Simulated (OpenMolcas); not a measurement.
**BNH3: single-point calculation (part 1 of 2)**

BNH3, multiplicity 2, SMILES B[NH], computed with HF/ANO-RCC-MB, ROHF, DKH2 (OpenMolcas 26.06).

The geometry comes from this level: PBE0-D4/def2-TZVP.

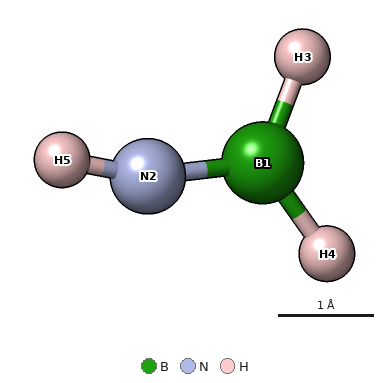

*The input geometry (ball-and-stick view, seen at a tilt; atoms are numbered from 1 in the order of the input).*

Bond lengths as drawn: B–H 1.20 to 1.21 Å, B–N 1.33 Å and H–N 1.00 Å.

## Input
```
* BH3N Hartree-Fock

&GATEWAY
 Coord=input.xyz
 Basis=ANO-RCC-MB
 Group=NoSym

&SEWARD

&SCF
 UHF
 Spin=2
 PrOrbitals=0

&RASSCF
 FileOrb=$Project.UnaOrb
 Spin=2
 Nactel=1 0 0
 Inactive=7
 Ras2=1
 OutOrbitals=Canonical
 OrbListing=Nothing
```

## File input.xyz
```
5

B     -0.310800    -0.370100    -0.091600
N      0.531200     0.655200    -0.019800
H     -0.414800    -1.107400     0.862500
H     -0.964100    -0.573100    -1.081900
H      1.208400     1.321700     0.289300
```

Machine: 1 thread of AMD EPYC (Zen 3), 128 GiB of memory available, shared host.

Command:
```bash
export MOLCAS_MEM=1860
pymolcas step1.inp > step1.log
```

## The program's output
```
--- Start Module: gateway ---

                                              &GATEWAY

                       available to each process: 1.9 GB of memory, 1 thread

++    Symmetry information:
      ---------------------

                    Character Table for C1

                             E
                    a        1  x, y, xy, Rz, z, xz, Ry, yz, Rx, I
--

++    Basis set information:
      ----------------------

      Basis set label: B.ANO-RCC...2S1P.

      Electronic valence basis set:
      ------------------
      Associated Effective Charge   5.000000 au
      Associated Actual Charge      5.000000 au
      Nuclear Model: Point charge

      Shell  nPrim  nBasis  Cartesian Spherical Contaminant
         s      14       2        X
         p       9       1        X

      Basis set label: N.ANO-RCC...2S1P.

      Electronic valence basis set:
      ------------------
      Associated Effective Charge   7.000000 au
      Associated Actual Charge      7.000000 au
      Nuclear Model: Point charge

      Shell  nPrim  nBasis  Cartesian Spherical Contaminant
         s      14       2        X
         p       9       1        X

      Basis set label: H.ANO-RCC...1S.

      Electronic valence basis set:
      ------------------
      Associated Effective Charge   1.000000 au
      Associated Actual Charge      1.000000 au
      Nuclear Model: Point charge

      Shell  nPrim  nBasis  Cartesian Spherical Contaminant
         s       8       1        X
--

++    Molecular structure info:
      -------------------------

                    ************************************************
                    **** Cartesian Coordinates / bohr, angstrom ****
                    ************************************************

     Center  Label                x              y              z                     x              y              z
        1      B1              -0.587327      -0.699388      -0.173099             -0.310800      -0.370100      -0.091600
        2      N2               1.003823       1.238149      -0.037417              0.531200       0.655200      -0.019800
        3      H3              -0.783858      -2.092683       1.629889             -0.414800      -1.107400       0.862500
        4      H4              -1.821885      -1.083002      -2.044495             -0.964100      -0.573100      -1.081900
        5      H5               2.283545       2.497651       0.546698              1.208400       1.321700       0.289300

                    ***************************************
                    *    InterNuclear Distances / bohr    *
                    ***************************************

               1 B1            2 N2            3 H3            4 H4            5 H5
    1 B1       0.000000
    2 N2       2.510819        0.000000
    3 H3       2.287064        4.131603        0.000000
    4 H4       2.274514        4.171418        3.949436        0.000000
    5 H5       4.356727        1.888181        5.626138        6.032405        0.000000

                    *******************************************
                    *    InterNuclear Distances / angstrom    *
                    *******************************************

               1 B1            2 N2            3 H3            4 H4            5 H5
    1 B1       0.000000
    2 N2       1.328668        0.000000
    3 H3       1.210262        2.186350        0.000000
    4 H4       1.203621        2.207419        2.089952        0.000000
    5 H5       2.305481        0.999182        2.977224        3.192211        0.000000

                    **************************************
                    *    Valence Bond Angles / degree    *
                    **************************************
                          Atom centers                 Phi
                      2 N2       1 B1       3 H3       118.81
                      2 N2       1 B1       4 H4       121.24
                      3 H3       1 B1       4 H4       119.95
                      1 B1       2 N2       5 H5       163.94

           ***************************************************************
           *              Valence Dihedral Angles / degree               *
           ***************************************************************
                    Atom centers                       Phi1     Phi2     Theta
           3 H3       1 B1       2 N2       5 H5        118.81   163.94    -0.15
           4 H4       1 B1       2 N2       5 H5        121.24   163.94   179.85
--

            Nuclear Potential Energy             27.14813580 au

--- Stop Module: gateway /rc=_RC_ALL_IS_WELL_ ---

--- Start Module: seward ---

                                              &SEWARD

                       available to each process: 1.9 GB of memory, 1 thread

               SEWARD will generate:
                  Multipole Moment integrals up to order  2
                  Kinetic Energy integrals
                  Nuclear Attraction integrals (point charge)
                  One-Electron Hamiltonian integrals
                  Velocity integrals
                  Relativistic Douglas-Kroll-Hess integrals:
                    - Parametrization         : EXP
                    - DKH order of Hamiltonian: 2
                    - DKH order of Properties : 0
                         - multipole moment operators
                         - electric potential operators
                         - contact operators
                  Orbital angular momentum around (  0.2592   0.3194  -0.0819 )
                  Velocity quadrupole around (  0.2592   0.3194  -0.0819 )
                  Atomic mean-field integrals
                  Two-Electron Repulsion integrals

                   Integrals are discarded if absolute value <: 1.00E-14
                   Integral cutoff threshold is set to       <: 1.00E-16

            Nuclear Potential Energy             27.14813580 au

      Basis set specifications :
      Symmetry species         a
      Basis functions           13

--- Stop Module: seward /rc=_RC_ALL_IS_WELL_ ---
--- Module seward spent 2 seconds ---

--- Start Module: scf ---

                                                &SCF

                       available to each process: 1.9 GB of memory, 1 thread

++    Input section:
      --------------

      Header of the integral files:

      Cartesian coordinates in angstrom:
      -----------------------------------------------------
      No.  Label        X            Y            Z
      -----------------------------------------------------
       1   B1        -0.31080000  -0.37010000  -0.09160000
       2   N2         0.53120000   0.65520000  -0.01980000
       3   H3        -0.41480000  -1.10740000   0.86250000
       4   H4        -0.96410000  -0.57310000  -1.08190000
       5   H5         1.20840000   1.32170000   0.28930000
      -----------------------------------------------------
      Nuclear repulsion energy =   27.14813580
--

++    Orbital specifications:
      -----------------------

      Symmetry species               1
                                     a
      Frozen orbitals                0
      Occupied orbitals alpha        8
      Occupied orbitals beta         7
      Secondary orbitals alpha       5
      Secondary orbitals beta        6
      Deleted orbitals               0
      Total number of orbitals      13
      Number of basis functions     13
--

      Molecular charge                           0.000

++    Optimization specifications:
      ----------------------------

      SCF Algorithm: Conventional USCF
      D(i)-D(i-1) density differences are used
      Number of density matrices in core                 5
      Maximum number of NDDO SCF iterations            400
      Maximum number of HF SCF iterations              400
      Threshold for SCF energy change             1.00E-09
      Threshold for density matrix                1.00E-04
      Threshold for Fock matrix                   1.50E-04
      Threshold for linear dependence             1.00E-09
      Threshold at which DIIS is turned on        1.50E-01
      Maximum depth in the DIIS procedure                5
      Maximum depth in the BFGS Hessian update          30
      Threshold at which QNR/C2DIIS is turned on  7.50E-02
      Threshold for Norm(delta) (QNR/C2DIIS)      1.00E-03
      All orbitals punched on: UHFORB
--

      Input vectors read from INPORB
      Orbital file label: *Guess orbitals

++ Convergence information
                               UHF SCF        iterations: Energy and convergence statistics

Iter     Tot. SCF        One-elec.       Two-elec.     Energy      Max Dij or  Max Fij      DNorm      TNorm      AccCon     Time
         Energy          Energy          Energy        Change      Delta Norm                                                in Sec.
   1   -80.646081067  -161.981366878    54.187150012   0.00E+00    4.66E-01*   1.56E-01*    4.89E+00   2.66E+01   None         0.
   2   -80.739687539  -160.782217837    52.894394498  -9.36E-02*   2.24E-01*   9.11E-02*    1.12E+00   2.63E+01   EDIIS        0.
   3   -80.765390485  -161.775466771    53.861940486  -2.57E-02*   1.65E-01*   5.47E-02*    6.74E-01   2.66E+01   EDIIS        0.
   4   -80.772847576  -161.308572708    53.387589331  -7.46E-03*   7.33E-02*   2.57E-02*    2.90E-01   2.64E+01   EDIIS        0.
   5   -80.775079314  -161.509970843    53.586755729  -2.23E-03*   4.15E-02*   1.20E-02*    1.72E-01   2.65E+01   c2DIIS       0.
   6   -80.775729933  -161.431645842    53.507780109  -6.51E-04*   3.03E-02*   7.87E-03*    6.45E-02   2.65E+01   QNRc2DIIS    0.
   7   -80.776001987  -161.448220286    53.524082499  -2.72E-04*   6.64E-02*   4.28E-03*    4.43E-02   2.65E+01   QNRc2DIIS    0.
   8   -80.776246802  -161.432638274    53.508255672  -2.45E-04*   9.22E-03*   2.22E-03*    9.27E-02   2.65E+01   QNRc2DIIS    0.
   9   -80.776269649  -161.434735319    53.510329870  -2.28E-05*   2.36E-02*   1.63E-03*    1.29E-02   2.65E+01   QNRc2DIIS    0.
  10   -80.776296318  -161.431485885    53.507053767  -2.67E-05*   5.70E-03*   5.09E-04*    3.23E-02   2.65E+01   QNRc2DIIS    0.
  11   -80.776298344  -161.430202606    53.505768462  -2.03E-06*   9.25E-04    7.90E-05     9.06E-03   2.65E+01   QNRc2DIIS    0.
  12   -80.776298403  -161.430490398    53.506056195  -5.90E-08*   1.61E-04    2.13E-05     1.35E-03   2.65E+01   QNRc2DIIS    0.
  13   -80.776298408  -161.430528709    53.506094500  -5.28E-09*   6.77E-05    7.03E-06     3.07E-04   2.65E+01   QNRc2DIIS    0.
  14   -80.776298409  -161.430526370    53.506092162  -4.62E-10    7.07E-06    1.01E-06     1.19E-04   2.65E+01   QNRc2DIIS    0.

       Convergence after  14 Iterations
--

 *****************************************************************************************************************************
 *                                             SCF/KS-DFT Program, Final results                                             *
 *                                                       Final Results                                                       *
 *****************************************************************************************************************************

::    Total SCF energy                                -80.7762984086
      One-electron energy                            -161.4305263702
      Two-electron energy                              53.5060921615
      Nuclear repulsion energy                         27.1481358001
      Kinetic energy (interpolated)                    80.8473842799
      Virial theorem                                    0.9991207400
      Total spin, S(S+1)                                0.7911115959
      Total spin, S                                     0.5203487619
      Max non-diagonal density matrix element           0.0000028493
      Max non-diagonal Fock matrix element              0.0000004524

      No orbitals printed

++    Static properties:
      ------------------

      LoProp Charges per center

                   B1       N2       H3       H4       H5
      Nuclear      5.0000   7.0000   1.0000   1.0000   1.0000
      Electronic  -5.1484  -7.1100  -0.9813  -0.9813  -0.7789

      Total       -0.1484  -0.1100   0.0187   0.0187   0.2211
--

      No orbitals printed

++    Molecular charges:
      ------------------

      Mulliken charges per centre
      ---------------------------

                            B1                      N2                      H3                      H4                      H5
                     alpha        beta       alpha        beta       alpha        beta       alpha        beta       alpha        beta
      Total        2.2837      2.6775      4.3205      3.0851      0.5520      0.4181      0.5382      0.4310      0.3056      0.3884
      Total              4.9612                  7.4056                  0.9701                  0.9692                  0.6940

      Charge            0.0388                 -0.4056                  0.0299                  0.0308                  0.3060

      Total electronic charge=   15.000000

      Total            charge=   -0.000000
--

++    Static properties:
      ------------------

      LoProp Charges per center

                   B1       N2       H3       H4       H5
      Nuclear      5.0000   7.0000   1.0000   1.0000   1.0000
      Electronic  -5.1484  -7.1100  -0.9813  -0.9813  -0.7789

      Total       -0.1484  -0.1100   0.0187   0.0187   0.2211
--
```

The OpenMolcas run behind this (5 atoms in its input) took 7.8 s of wall time on one thread of AMD EPYC 7R43 (Zen 3). The machine was shared, so the time is rough.
